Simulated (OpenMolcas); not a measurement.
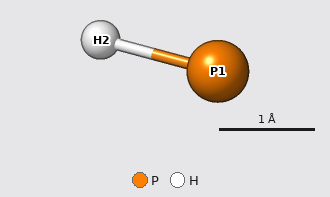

Fig. 1: The structure as given in the input (ball-and-stick view, seen at a tilt; atoms are numbered from 1 in the order of the input).

**Run report: PH (charge +1), single-point calculation (part 1 of 2)**

System: PH, charge +1, multiplicity 2.
Method: HF/3-21G, ROHF (OpenMolcas 26.06).

The geometry is that of the parent species in another charge or spin state. The geometry comes from this level: GFN2-xTB.

### The input
```
* HP Hartree-Fock
>>> EXPORT MOLCAS_PRINT=2

&GATEWAY
 BASLIB=$CurrDir
 COORD
 2
 bohr
 P      0.00000000     0.00000000     0.00000000
 H      0.00000000     0.00000000     2.64385913
 BASIS=3-21G
 GROUP=NoSym

&SEWARD

&SCF
 UHF
 CHARGE=1
 SPIN=2
 PRORBITALS=1 1

&RASSCF
 FILEORB=$Project.UnaOrb
 SPIN=2
 NACTEL=1 0 0
 INACTIVE=7
 RAS2=1
 OUTORBITALS=Canonical
 ORBLISTING=Nothing
```

Launch command:
```bash
export MOLCAS_MEM=1860
pymolcas step1.input > step1.log
```

### Output
```
--- Start Module: gateway ---

                                              &GATEWAY

                       available to each process: 1.9 GB of memory, 1 thread

 Basis Set     1 Label: P.3-21G
 Basis set is read from library:.
 basistype.tbl is not found

 Basis Set     2 Label: H.3-21G
 Basis set is read from library:.
 basistype.tbl is not found

++    Symmetry information:
      ---------------------

                    Character Table for C1

                             E
                    a        1  x, y, xy, Rz, z, xz, Ry, yz, Rx, I
--

++    Basis set information:
      ----------------------

      Basis set label: P.3-21G.........

      Electronic valence basis set:
      ------------------
      Associated Effective Charge  15.000000 au
      Associated Actual Charge     15.000000 au
      Nuclear Model: Point charge

      Shell  nPrim  nBasis  Cartesian Spherical Contaminant
         s       9       4        X
         p       6       3        X

      Basis set label: H.3-21G.........

      Electronic valence basis set:
      ------------------
      Associated Effective Charge   1.000000 au
      Associated Actual Charge      1.000000 au
      Nuclear Model: Point charge

      Shell  nPrim  nBasis  Cartesian Spherical Contaminant
         s       3       2        X
--

++    Molecular structure info:
      -------------------------

                    ************************************************
                    **** Cartesian Coordinates / bohr, angstrom ****
                    ************************************************

     Center  Label                x              y              z                     x              y              z
        1      P1               0.000000       0.000000       0.000000              0.000000       0.000000       0.000000
        2      H2               0.000000       0.000000       2.643859              0.000000       0.000000       1.399070
--

            Nuclear Potential Energy              5.67352467 au

--- Stop Module: gateway /rc=_RC_ALL_IS_WELL_ ---

--- Start Module: seward ---

                                              &SEWARD

                       available to each process: 1.9 GB of memory, 1 thread

               SEWARD will generate:
                  Multipole Moment integrals up to order  2
                  Kinetic Energy integrals
                  Nuclear Attraction integrals (point charge)
                  One-Electron Hamiltonian integrals
                  Velocity integrals
                  Orbital angular momentum around (  0.0000   0.0000   0.0833 )
                  Velocity quadrupole around (  0.0000   0.0000   0.0833 )
                  Two-Electron Repulsion integrals

                   Integrals are discarded if absolute value <: 1.00E-14
                   Integral cutoff threshold is set to       <: 1.00E-16

            Nuclear Potential Energy              5.67352467 au

      Basis set specifications :
      Symmetry species         a
      Basis functions           15

--- Stop Module: seward /rc=_RC_ALL_IS_WELL_ ---

--- Start Module: scf ---

                                                &SCF

                       available to each process: 1.9 GB of memory, 1 thread

++    Input section:
      --------------

      Header of the integral files:

      Cartesian coordinates in angstrom:
      -----------------------------------------------------
      No.  Label        X            Y            Z
      -----------------------------------------------------
       1   P1         0.00000000   0.00000000   0.00000000
       2   H2         0.00000000   0.00000000   1.39907000
      -----------------------------------------------------
      Nuclear repulsion energy =    5.67352467
--

++    Orbital specifications:
      -----------------------

      Symmetry species               1
                                     a
      Frozen orbitals                0
      Start temperature = 0.500
      End temperature   = 0.010
      Temperature Factor= 0.460
      Deleted orbitals               0
      Total number of orbitals      15
      Number of basis functions     15
--

      Molecular charge                           1.000

++    Optimization specifications:
      ----------------------------

      SCF Algorithm: Conventional USCF
      D(i)-D(i-1) density differences are used
      Number of density matrices in core                 5
      Maximum number of NDDO SCF iterations            400
      Maximum number of HF SCF iterations              400
      Threshold for SCF energy change             1.00E-09
      Threshold for density matrix                1.00E-04
      Threshold for Fock matrix                   1.50E-04
      Threshold for linear dependence             1.00E-09
      Threshold at which DIIS is turned on        1.50E-01
      Maximum depth in the DIIS procedure                5
      Maximum depth in the BFGS Hessian update          30
      Threshold at which QNR/C2DIIS is turned on  7.50E-02
      Threshold for Norm(delta) (QNR/C2DIIS)      1.00E-03
      All orbitals punched on: UHFORB
--

      Input vectors read from INPORB
      Orbital file label: *Guess orbitals

++ Convergence information
                               UHF SCF        iterations: Energy and convergence statistics

Iter     Tot. SCF        One-elec.       Two-elec.     Energy      Max Dij or  Max Fij      DNorm      TNorm      AccCon     Time
         Energy          Energy          Energy        Change      Delta Norm                                                in Sec.
   1  -337.839038742  -471.801386148   128.288822736   0.00E+00    1.19E-01*   1.31E+00*    5.31E+00   5.92E+01   None         0.
   2  -338.390553020  -474.609852420   130.545774729  -5.52E-01*   4.82E-02*   4.62E-02*    1.66E+00   5.97E+01   EDIIS        0.
   3  -338.888434026  -475.017012283   130.455053586  -4.98E-01*   3.10E-02*   2.46E-02*    1.55E+00   5.97E+01   EDIIS        0.
   4  -339.053375572  -475.179428747   130.452528505  -1.65E-01*   3.00E-02*   1.74E-02*    6.25E-01   5.97E+01   EDIIS        0.
   5  -339.097297254  -475.292863927   130.522042003  -4.39E-02*   1.94E-02*   1.03E-02*    1.85E-01   5.97E+01   EDIIS        0.
   6  -339.097899404  -475.310503193   130.539079119  -6.02E-04*   9.04E-03*   4.64E-03*    7.42E-02   5.97E+01   EDIIS        0.
   7  -339.098011066  -475.307953390   130.536417653  -1.12E-04*   4.36E-03*   2.24E-03*    2.82E-02   5.97E+01   EDIIS        0.
   8  -339.098044103  -475.308241446   130.536672673  -3.30E-05*   3.13E-03*   1.21E-03*    1.36E-02   5.97E+01   EDIIS        0.
   9  -339.098056915  -475.308281095   130.536699509  -1.28E-05*   2.38E-03*   8.49E-04*    8.39E-03   5.97E+01   EDIIS        0.
  10  -339.098062814  -475.308350076   130.536762591  -5.90E-06*   1.77E-03*   6.33E-04*    6.04E-03   5.97E+01   EDIIS        0.
  11  -339.098157700  -475.308409980   130.536727609  -9.49E-05*   1.46E-03*   1.19E-03*    2.86E-02   5.97E+01   EDIIS        0.
  12  -339.187541452  -475.315654171   130.454588048  -8.94E-02*   7.15E-02*   3.61E-02*    8.54E-01   5.97E+01   EDIIS        0.
  13  -339.189264052  -475.494101244   130.631312521  -1.72E-03*   2.21E-02*   1.11E-02*    1.17E-01   5.97E+01   EDIIS        0.

       Fermi aufbau procedure completed!
      nOcc(alpha)=    8
      nOcc(beta) =    7

  14  -339.189475972  -475.502061448   130.639060805  -2.12E-04*   1.08E-03*   6.71E-03*    4.14E-02   5.97E+01   c2DIIS       0.
  15  -339.189514889  -475.510998764   130.647959204  -3.89E-05*   1.15E-03*   2.90E-04*    5.70E-03   5.97E+01   QNRc2DIIS    0.
  16  -339.189515439  -475.510762111   130.647722002  -5.49E-07*   1.69E-03*   1.33E-04     2.25E-03   5.97E+01   QNRc2DIIS    0.
  17  -339.189515753  -475.511011973   130.647971549  -3.15E-07*   8.18E-04    6.37E-05     3.00E-03   5.97E+01   QNRc2DIIS    0.
  18  -339.189515800  -475.511037463   130.647996993  -4.63E-08*   6.28E-05    1.38E-05     1.51E-03   5.97E+01   QNRc2DIIS    0.
  19  -339.189515800  -475.511045044   130.648004573  -6.72E-10    1.66E-05    2.82E-06     1.49E-04   5.97E+01   QNRc2DIIS    0.

       Convergence after  19 Iterations
--

 *****************************************************************************************************************************
 *                                             SCF/KS-DFT Program, Final results                                             *
 *                                                       Final Results                                                       *
 *****************************************************************************************************************************

::    Total SCF energy                               -339.1895158002
      One-electron energy                            -475.5110450441
      Two-electron energy                             130.6480045732
      Nuclear repulsion energy                          5.6735246707
      Kinetic energy (interpolated)                   338.9167548502
      Virial theorem                                    1.0008048022
      Total spin, S(S+1)                                0.7527873883
      Total spin, S                                     0.5013927243
      Max non-diagonal density matrix element           0.0000124871
      Max non-diagonal Fock matrix element              0.0000034652

      All orbitals with orbital energies smaller than  E(LUMO)+0.5 are printed

++    Molecular orbitals:
      -------------------

      Title: UHF orbitals (alpha)

      Molecular orbitals for symmetry species 1: a

          Orbital            1         2         3         4         5         6         7         8         9        10
          Energy          -79.8002   -7.8632   -5.7565   -5.7414   -5.7408   -1.1588   -0.7817   -0.7059   -0.3404   -0.0687
          Occ. No.          1.0000    1.0000    1.0000    1.0000    1.0000    1.0000    1.0000    1.0000    0.0000    0.0000

--

      All orbitals with orbital energies smaller than  E(LUMO)+0.5 are printed

++    Molecular orbitals:
      -------------------

      Title: UHF orbitals (beta)

      Molecular orbitals for symmetry species 1: a

          Orbital            1         2         3         4         5         6         7         8         9        10
          Energy          -79.7918   -7.8535   -5.7374   -5.7350   -5.7172   -1.0778   -0.7540   -0.3142   -0.2671   -0.0542
          Occ. No.          1.0000    1.0000    1.0000    1.0000    1.0000    1.0000    1.0000    0.0000    0.0000    0.0000

--

++    Molecular charges:
      ------------------

      Mulliken charges per centre and basis function type
      ---------------------------------------------------

                            P1                      H2
                     alpha        beta       alpha        beta
      1s           2.9773      2.9399      0.4544      0.5274
      2px          1.0002      1.0000      0.0000      0.0000
      2pz          1.5683      1.5327      0.0000      0.0000
      2py          1.9998      1.0000      0.0000      0.0000
      Total        7.5456      6.4726      0.4544      0.5274
      Total             14.0181                  0.9819
```

Run time: the OpenMolcas run behind this (2 atoms in its input) needed 2.4 s of wall time on one thread of Arm Neoverse V1. The host was shared, so the time is rough.
